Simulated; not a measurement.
Run report: NiSn, single-point calculation

NiSn (P4/nmm, 4 atoms in the cell), computed with DFT PBE, scalar-relativistic, plane waves, PAW, spin-polarised.

The structure was made by swapping elements on the sites of another compound; it need not be a known phase. It belongs to a series of runs on one base structure; here: litharge type (P4/nmm, No. 129). Figures and captions count atoms from 1; the log counts them from 0 in places.

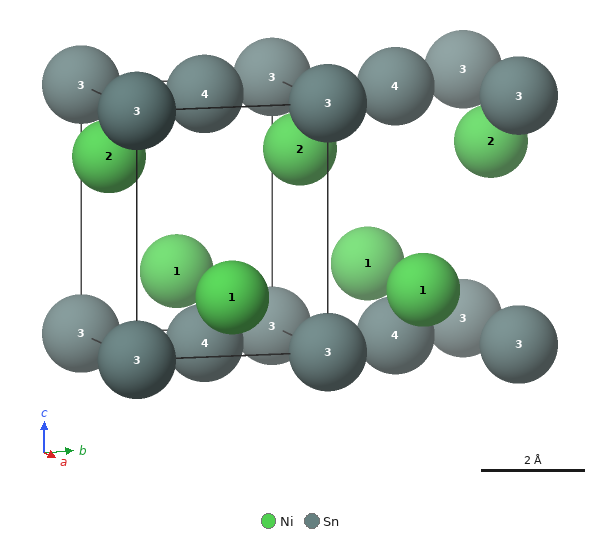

**Figure 1.** The structure (spheres-only view of the cell of the calculation, repeated 1 × 2 × 1, seen slightly off an axis; atoms are numbered from 1 in the order of the input).

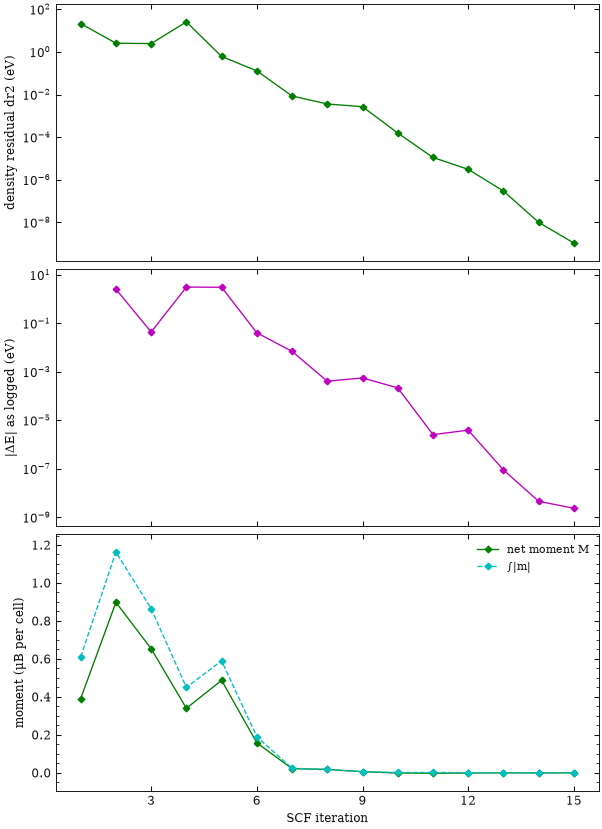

**Figure 2.** Convergence of the self-consistent field: density residual dr2, size of the energy change and magnetic moment against the SCF iteration. The residual comes down, with one marked jump up, by a factor of about 10, at step 4. The net moment goes from 0.4 to 0.0 μB per cell, with excursions between 0.0 and 0.9 on the way, and ∫|m| falls to zero.

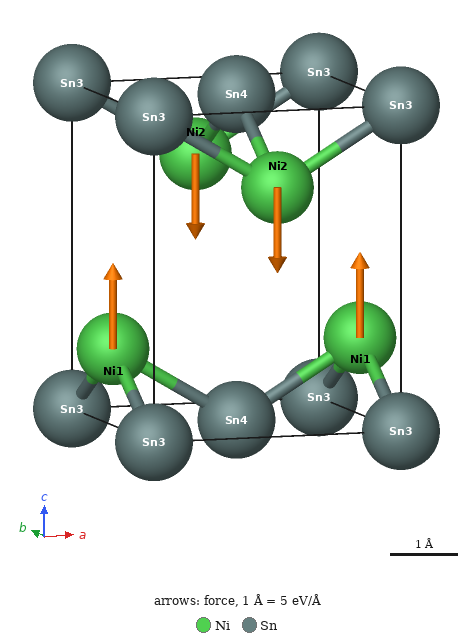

**Figure 3.** Forces on the atoms as orange arrows (ball-and-stick view of the cell of the calculation, seen slightly off an axis; atoms are numbered from 1 in the order of the input). The largest act on Ni1, Ni2 (6.49 eV/Å). The geometry is not a stationary point of this energy.

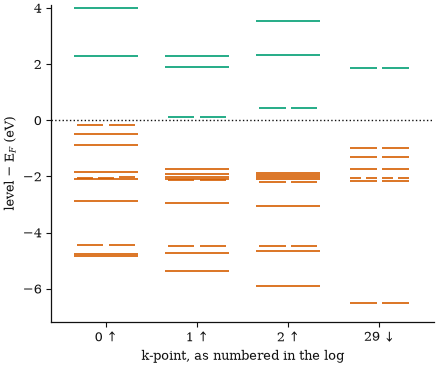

**Figure 4.** Kohn–Sham levels near the Fermi level (dotted) at the few k-points that the log prints; levels within 0.02 eV of each other stand side by side. The system is metallic on the full mesh.

The input and output of the run follow.

### The input
```yaml
crystal:
  lattice:
    - [3.8882847763, 0.0, 0.0]
    - [0.0, 3.8882847763, 0.0]
    - [0.0, 0.0, 4.9131859266]
  atoms:
    - { symbol: Ni, position: [0.0, 0.5, 0.2351], spin: 2.0 }
    - { symbol: Ni, position: [0.5, 0.0, 0.7649], spin: 2.0 }
    - { symbol: Sn, position: [0.0, 0.0, 0.0] }
    - { symbol: Sn, position: [0.5, 0.5, 0.0] }
basis:
  ecutwfc: 420
kpoints:
  mp_grid: { grid: [6, 6, 4] }
hamiltonian:
  xc: pbe
scf:
  occupations: { method: gaussian, width: 0.1 }
  lower_state_search: "off"
output:
  forces: true
  stress: true
  eigenvalues: true
  populations: true
magnetization:
  spin_polarized: true
```

Launched with:
```bash
dft run input.yaml --threads 1 --pin off --max-ram 2560MiB --backend cpu --events-out ev --progress --plain --runs-dir out
```

### The program's output
```
Engine: dft, aarch64-unknown-linux-gnu
Pseudopotentials: kind: paw
Pseudopotential: Ni, paw, valence charge 18, recommended cutoff 420 eV (normal), Ni.paw
Pseudopotential: Sn, paw, valence charge 14, recommended cutoff 420 eV (normal), Sn.paw
Functional definition: PBE
  parameter kappa = 0.804
  parameter beta = 0.06672455060314922
  exchange = pbe_x(kappa = kappa, mu = beta*pi^2/3)
  correlation = pbe_c(beta = beta)
Crystal: 4 atoms, lattice volume = 74.281 Å³
Basis set: ecut = 420 eV, 1473 PW (Γ), exchange–correlation on 54×54×72 points (8 copies of the dense FFT grid, shifted against one another)
Bands: 41, of which v1, the nominal top of the filled ones, is band 32 counted from 1 (31 counted from 0)
Symmetry: 16 space group operations
Space group: P4/nmm (ITA 129), of the structure as read, at distance tolerance 4.2e-5 Å
Magnetic group: BNS 129.411 (UNI 1071), of the structure as read, at distance tolerance 4.2e-5 Å
k-points: 30 of 144
Non-local potential: Ni, projectors of the file, l = 0: 3, l = 1: 2, l = 2: 3, l = 3: 1
Non-local potential: Sn, projectors of the file, l = 0: 2, l = 1: 2, l = 2: 2, l = 3: 2
PAW form: soft (Blöchl's): semilocal exchange-correlation on the pseudo side does not see the compensation charge
PAW one-centre angular grid: Ni, 590 points (default); XC on 64 Gauss nodes
PAW one-centre angular grid: Sn, 590 points (default); XC on 64 Gauss nodes
Initial density: superposition of atomic densities (chi_scale 0.1, normalization cell)
Starting moments: Σ|m| = 4 μB on 2 of 4 sites
Initial wavefunctions: pseudopotential atomic-orbital guess
Functional: x = pbe(κ = 0.804, μ = 0.2195149727645171), c = pbe(β = 0.06672455060314922)
SCF iter   1: F=—  HF=-23724.676585 eV  |F-HF|=—  |Δ(HF+E_count)|=         —  Δρ=2.20e-1 (↑5.12e-2 ↓2.20e-1)  dr2=2.12e1  dr2_m=1.19e1  M=0.391 μB ∫|m|=0.611 μB  β_m=0.30  ethr=3.10e-3  ⟨swp⟩=8.0  Hψ=10654  notcnv=0  defer=10
preconditioner: auto → Kerker (q_TF=auto, 2.661 Å⁻¹)  [metal: Δε(μ)=0.064 eV  Ē_g=17.113 eV  σ=0.100 eV  W_gap=0.33  n_scr=28 (ndim 8)  ℏωp=29.8 eV  f_vac=0.001  D(μ)=1.07/eV (n_scr^D=2)]
spin=Collinear: Kerker preconditioning applied to the charge; magnetization (m = ρ↑ − ρ↓) channel mixes plain (no charge-response kernel on spin).
SCF iter   2: F=—  HF=-23722.118907 eV  |F-HF|=—  |Δ(HF+E_count)|=    2.56e0  Δρ=1.22e-1 (↑1.22e-1 ↓1.05e-1)  dr2=2.56e0  dr2_m=8.41e0  M=0.898 μB ∫|m|=1.163 μB  β_m=0.30  ethr=3.10e-3  ⟨swp⟩=3.3  Hψ=5581  notcnv=0  defer=181
Mixer restart at iter 2: flushing history
spin-set hold released at iteration 2 (the charge has settled, or the pull on large starting moments outlasts its swing): the magnetisation degrees of freedom join the quasi-Newton model from the next iteration; the mixer history was flushed
SCF iter   3: F=—  HF=-23722.162776 eV  |F-HF|=—  |Δ(HF+E_count)|=   4.39e-2  Δρ=1.04e-1 (↑7.88e-2 ↓1.04e-1)  dr2=2.45e0  dr2_m=5.50e0  M=0.654 μB ∫|m|=0.865 μB  β_m=0.65  ethr=3.10e-3  ⟨swp⟩=2.2  Hψ=3551  notcnv=0  defer=181
SCF iter   4: F=—  HF=-23725.284259 eV  |F-HF|=—  |Δ(HF+E_count)|=    3.12e0  Δρ=1.33e-1 (↑1.33e-1 ↓1.04e-1)  dr2=2.56e1  dr2_m=1.46e-1  M=0.340 μB ∫|m|=0.450 μB  β_m=0.23  ethr=3.10e-3  ⟨swp⟩=3.8  Hψ=5517  notcnv=0  defer=181  recentre
SCF iter   5: F=—  HF=-23722.216906 eV  |F-HF|=—  |Δ(HF+E_count)|=    3.07e0  Δρ=4.66e-2 (↑4.66e-2 ↓3.59e-2)  dr2=6.10e-1  dr2_m=1.08e0  M=0.487 μB ∫|m|=0.590 μB  β_m=0.45  ethr=3.10e-3  ⟨swp⟩=3.0  Hψ=5407  notcnv=0  defer=172
SCF iter   6: F=—  HF=-23722.176185 eV  |F-HF|=—  |Δ(HF+E_count)|=   4.07e-2  Δρ=1.37e-2 (↑1.37e-2 ↓3.23e-3)  dr2=1.29e-1  dr2_m=3.62e-2  M=0.158 μB ∫|m|=0.190 μB  β_m=0.62  ethr=9.53e-4  ⟨swp⟩=2.2  Hψ=3883  notcnv=0  defer=161
SCF iter   7: F=—  HF=-23722.169209 eV  |F-HF|=—  |Δ(HF+E_count)|=   6.98e-3  Δρ=1.66e-3 (↑1.30e-3 ↓1.66e-3)  dr2=8.52e-3  dr2_m=1.50e-4  M=0.022 μB ∫|m|=0.024 μB  β_m=0.76  ethr=2.02e-4  ⟨swp⟩=2.1  Hψ=3389  notcnv=0  defer=161
SCF iter   8: F=—  HF=-23722.169617 eV  |F-HF|=—  |Δ(HF+E_count)|=   4.09e-4  Δρ=1.61e-3 (↑1.11e-3 ↓1.61e-3)  dr2=3.60e-3  dr2_m=7.25e-5  M=0.018 μB ∫|m|=0.018 μB  β_m=0.88  ethr=1.33e-5  ⟨swp⟩=2.0  Hψ=3085  notcnv=0  defer=161
SCF iter   9: F=—  HF=-23722.170178 eV  |F-HF|=—  |Δ(HF+E_count)|=   5.60e-4  Δρ=1.22e-3 (↑1.13e-3 ↓1.22e-3)  dr2=2.68e-3  dr2_m=5.65e-6  M=0.006 μB ∫|m|=0.006 μB  β_m=0.85  ethr=5.62e-6  ⟨swp⟩=1.1  Hψ=2322  notcnv=0  defer=161
SCF iter  10: F=—  HF=-23722.169959 eV  |F-HF|=—  |Δ(HF+E_count)|=   2.18e-4  Δρ=3.25e-4 (↑3.25e-4 ↓1.87e-4)  dr2=1.56e-4  dr2_m=3.62e-6  M=-0.001 μB ∫|m|=0.002 μB  β_m=0.93  ethr=4.19e-6  ⟨swp⟩=2.0  Hψ=2726  notcnv=0  defer=161
SCF iter  11: F=—  HF=-23722.169962 eV  |F-HF|=—  |Δ(HF+E_count)|=   2.59e-6  Δρ=1.23e-4 (↑1.23e-4 ↓2.34e-5)  dr2=1.11e-5  dr2_m=2.54e-6  M=-0.002 μB ∫|m|=0.002 μB  β_m=0.96  ethr=2.44e-7  ⟨swp⟩=2.0  Hψ=2862  notcnv=0  defer=161
SCF iter  12: F=—  HF=-23722.169958 eV  |F-HF|=—  |Δ(HF+E_count)|=   3.93e-6  Δρ=8.17e-5 (↑8.17e-5 ↓1.37e-5)  dr2=3.08e-6  dr2_m=1.38e-6  M=-0.001 μB ∫|m|=0.001 μB  β_m=0.98  ethr=1.73e-8  ⟨swp⟩=1.9  Hψ=2652  notcnv=0  defer=161
SCF iter  13: F=—  HF=-23722.169958 eV  |F-HF|=—  |Δ(HF+E_count)|=   9.04e-8  Δρ=2.01e-5 (↑2.01e-5 ↓6.27e-6)  dr2=2.97e-7  dr2_m=4.72e-8  M=-0.000 μB ∫|m|=0.000 μB  β_m=0.99  ethr=4.81e-9  ⟨swp⟩=1.5  Hψ=2536  notcnv=0  defer=161
iter 14 did not close the SCF: its close was put off for a magnetic moment that had not settled (scf_convergence_deferred on its scf_iter line)
SCF iter  14: F=-23722.169958 eV  HF=-23722.169958 eV  |F-HF|=5.66e-9  |Δ(HF+E_count)|=   4.60e-9  Δρ=2.53e-6 (↑2.17e-6 ↓2.53e-6)  dr2=1.00e-8  dr2_m=2.79e-10  M=-0.000 μB ∫|m|=0.000 μB  β_m=0.93  ethr=1.56e-10  ⟨swp⟩=11.2  Hψ=11581  notcnv=0
SCF iter  15: F=-23722.169958 eV  HF=-23722.169958 eV  |F-HF|=1.53e-10  |Δ(HF+E_count)|=   2.37e-9  Δρ=6.11e-7 (↑6.11e-7 ↓5.91e-7)  dr2=1.07e-9  dr2_m=5.34e-11  M=-0.000 μB ∫|m|=0.000 μB  ethr=1.56e-11  ⟨swp⟩=2.0  Hψ=7313  notcnv=0
WARN: the starting moments were not kept: the SCF closed with an absolute magnetisation of 2.6e-5 μB, where they sum to 4 μB in size (2 sites). That is at most 0.1 of that sum. Measured as dr2_m measures the in/out step, that magnetisation stands 6.8e-11 eV from none, at or under the dr2_threshold of 1.0e-7 eV: it is no larger than a step whose dr2_m would equal this threshold. The system may hold no moment; this SCF shows only that its start led to no more than that. To try another start: raise the starting moments (crystal.atoms[].spin, magnetization.per_species, magnetization.initial_magnetization, or on a non-collinear deck that types none of these the spinor_matrix: blocks that start its atoms; where the total moment is fixed, keep their sum and leave initial_magnetization as it is; typed ones take the place of any that the run laid by itself, positive ones on a crystal's lanthanoids without a Hubbard term where scf.initial_density.shell_occupations: [] is typed) or, if the notice of its spin-set hold's release reads "site moments contracting" or "site moments show no strong build", lengthen the hold (scf.mixing.spin_hold: { on: { confirm: 4 } }). Each may lead to a state that holds a moment. A second SCF, from the converged charge density, with the starting moments and any scf.initial_density.shell_occupations laid on it anew, would have followed, and was not run: the deck does not ask for one (magnetization.retry_lost_moments is false, the default). To let it run, set magnetization.retry_lost_moments: true and run the deck again, where that key's refused combinations let it; where memory then withholds it, that run's warning says so.
SCF 1 converged in 15 iterations: F = -23722.169958 eV  dr2 = 1.07e-9
  greatest PAW one-centre occupation: 1.002 electrons in one spin orbital (limit 2), on the Ni atom at site 1 (counted from 0), in its partial waves of l = 1
SCF converged after 15 iterations
Magnetization: -0.0000 μB (32.0000 up, 32.0000 down)
Absolute magnetization: 0.0000 μB (∫|ρ↑−ρ↓|, with the PAW one-centre terms)
Spin contamination: 0.0000 ħ² per cell (⟨S²⟩ above its minimum at these occupations)
Per-site moments (μB) at R_I (Å): [(-4.12566520830007e-6, 0.9328268250593068), (-4.125665208798633e-6, 0.9328268250593066), (-7.34974801827958e-7, 0.9328268250593066), (-7.349748015057144e-7, 0.9328268250593066)]
Free energy (F): -23722.169958 eV
Harris-Foulkes:  -23722.169958 eV  (|F-HF|=1.53e-10)
Internal energy: -23722.152451 eV  (E = F + TS)
E sigma→0 (E₀):  -23722.161204 eV
Entropy (-TS):   -0.017507 eV (-4.377 meV/atom)
Fermi energy:    12.963323 eV
--- Per-component energies (eV) ---
  E_band       = -872.158412
  E_kinetic    = 972.018806
  E_local      = -11841.422630  (includes V_loc(G=0)·N_el)
  E_nonlocal   = 1229.204058
  E_hartree    = 5495.299875
  E_xc         = -941.033315
  E_vxc        = -419.725970  (∫ρ·V_xc dr)
  E_paw        = -11555.926478  (= ΣΔE_a)
  E_vpaw       = -1802.830231  (= ΣTr[D̂ρ^β])
  E_aug_tail   = 0.001039  (compensation charges beyond the density's cutoff)
  E_ewald      = -7080.293805
  E_smearing   = -0.017507  (= −TS)
  E_closure    = 0.000000  (closes the sum)
  Σ components = -23722.169958   (vs F -23722.169958, Δ=0.00e0)
--- Forces (eV/Å), atoms counted from 1 ---
  atom   1  Ni     0.00000000     0.00000000     6.49398721
  atom   2  Ni     0.00000000     0.00000000    -6.49398721
  atom   3  Sn     0.00000000     0.00000000     0.00000000
  atom   4  Sn     0.00000000     0.00000000    -0.00000000
  max |Σ_I F_I| component: 0.00e0 eV/Å
--- Stress (GPa, compression-positive) ---
       59.793050       0.000000       0.000000
        0.000000      59.793050       0.000000
        0.000000       0.000000      25.453765
  P = ⅓ Tr σ = 48.3466 GPa (483.466 kbar)
--- Band table (eV; the first three rows and the last of 60) ---
  k-point 0 ↑: bands = ["-90.1687", "-90.1684", "-50.6775", "-50.6775", "-50.6773", "-50.6773", "-50.5388", "-50.5375", "-9.3378", "-9.0969", "-8.8223", "-8.7228", "-8.7228", "-8.4162", "-8.4162", "-8.3999", "-8.2619", "-8.0049", "0.5374", "8.1444", "8.1902", "8.5159", "8.5159", "10.0983", "10.8792", "10.9193", "10.9193", "10.9356", "11.1119", "12.0724", "12.4624", "12.7956", "12.7956", "15.2436", "16.9556", "19.6232", "20.0501", "20.0501", "21.7162", "21.7162", "22.0985"]
  k-point 1 ↑: bands = ["-90.1687", "-90.1684", "-50.6775", "-50.6775", "-50.6773", "-50.6773", "-50.5387", "-50.5376", "-9.3377", "-9.0967", "-8.8214", "-8.7231", "-8.7231", "-8.4162", "-8.4162", "-8.3999", "-8.2608", "-8.0049", "0.6271", "7.5924", "8.2200", "8.5030", "8.5030", "10.0029", "10.8445", "10.8445", "10.8751", "10.9389", "11.0490", "11.2296", "13.0880", "13.0880", "14.8607", "15.2651", "17.1636", "18.9026", "19.0056", "19.0056", "20.3695", "21.4873", "21.4873"]
  k-point 2 ↑: bands = ["-90.1686", "-90.1684", "-50.6775", "-50.6775", "-50.6773", "-50.6773", "-50.5385", "-50.5378", "-9.3377", "-9.0965", "-8.8205", "-8.7234", "-8.7234", "-8.4163", "-8.4163", "-8.3999", "-8.2596", "-8.0048", "0.7232", "7.0715", "8.3051", "8.4904", "8.4904", "9.8975", "10.7816", "10.7816", "10.8712", "10.9417", "11.0159", "11.0972", "13.4088", "13.4088", "15.2891", "16.5155", "18.1811", "18.1811", "18.4062", "18.8347", "18.9167", "21.0027", "21.5882"]
  k-point 29 ↓: bands = ["-90.1683", "-90.1683", "-50.6787", "-50.6787", "-50.6775", "-50.6775", "-50.5371", "-50.5371", "-9.0208", "-9.0208", "-8.7894", "-8.7894", "-8.6874", "-8.6874", "-8.4146", "-8.4146", "-8.2236", "-8.2236", "5.2063", "5.2063", "6.4526", "6.4526", "10.7920", "10.7920", "10.9043", "10.9043", "10.9198", "10.9198", "11.2210", "11.2210", "11.6447", "11.6447", "11.9866", "11.9866", "14.8258", "14.8258", "23.7258", "23.7258", "23.7967", "23.7967", "25.4445"]
--- Löwdin populations: 4 sites ---
  site symbol       q [e]    m [muB]
     0     Ni     17.6895    -0.0000
     1     Ni     17.6895    -0.0000
     2     Sn     14.0905    -0.0000
     3     Sn     14.0905    -0.0000
  spilling = 0.006877 (of n_electrons = 64.000000)
```

### File populations.tsv
```
# site	symbol	l	j	q_up	q_dn
# orbitals = lowdin
# n_electrons = 64.000000
# spilling = 0.006877
0	Ni	0_3S	-	0.992284	0.992284
0	Ni	0_4S	-	0.293050	0.293053
0	Ni	1_3P	-	2.994086	2.994086
0	Ni	2_3D	-	4.565312	4.565316
1	Ni	0_3S	-	0.992284	0.992284
1	Ni	0_4S	-	0.293050	0.293053
1	Ni	1_3P	-	2.994086	2.994086
1	Ni	2_3D	-	4.565312	4.565316
2	Sn	0_5S	-	0.663291	0.663292
2	Sn	1_5P	-	1.389463	1.389468
2	Sn	2_4D	-	4.992471	4.992471
3	Sn	0_5S	-	0.663291	0.663292
3	Sn	1_5P	-	1.389463	1.389468
3	Sn	2_4D	-	4.992471	4.992471
```

### Results in brief

| quantity | value |
| --- | --- |
| outcome | converged |
| space group (tolerance 0.01 Å) | P4/nmm (129) |
| electrons treated | 64 |
| free energy | −23722.1700 eV |
| Fermi energy | 12.963 eV |
| gap on the k-point mesh | none (metallic) |
| net moment of the cell | 0.00 μB |
| integrated absolute moment | 0.00 μB |
| pressure | 48.35 GPa |
| largest force (length of the vector) | 6.494 eV/Å |
| hardware | 1 thread of Arm Neoverse V1, 24 GiB of memory available, shared host |
| wall time | 22 s |
| peak memory | 0.41 GiB |

### Remarks

Warnings of the run: some starting moments were not kept.
